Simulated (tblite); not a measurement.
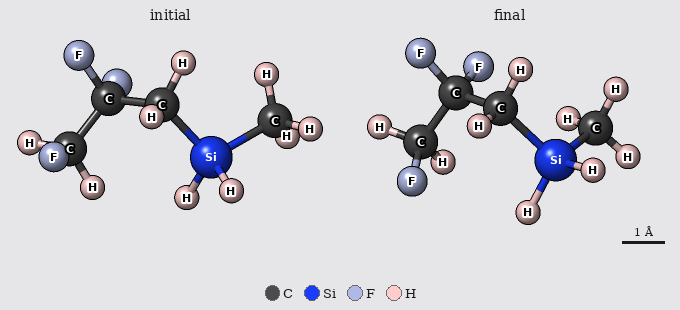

The structure of C$_{4}$H$_{9}$F$_{3}$Si before (left) and after (right) a relaxation, at one scale.

A ball-and-stick model, seen face on.

These are results of GFN2-xTB geometry optimisation, gas phase (tblite), not measurements. 

What changed between the two?

The atom that moves furthest after the best rigid fit is an H atom (1.81 Å). By element the largest moves are H 1.81 Å, F 1.06 Å, C 0.60 Å, Si 0.45 Å. Near-neighbour distances that change, for instance: C–Si 1.829 → 1.915 Å, C–F 1.402 → 1.364 Å, C–H 1.121 → 1.091 Å, C–Si 1.882 → 1.895 Å. Among the angles between lasting bonds that change: C–Si–H 114.6° → 109.3°, C–Si–H 105.8° → 111.0°, F–C–C 103.8° → 108.9°. Among other motions, groups turn about C–Si by about 55°, C–Si by about 45°, C–C by about 30°. The energy falls by 0.484 eV in 204 geometry steps. Cost: 2.2 s on 1 thread of Arm Neoverse N1, with other jobs on the host.
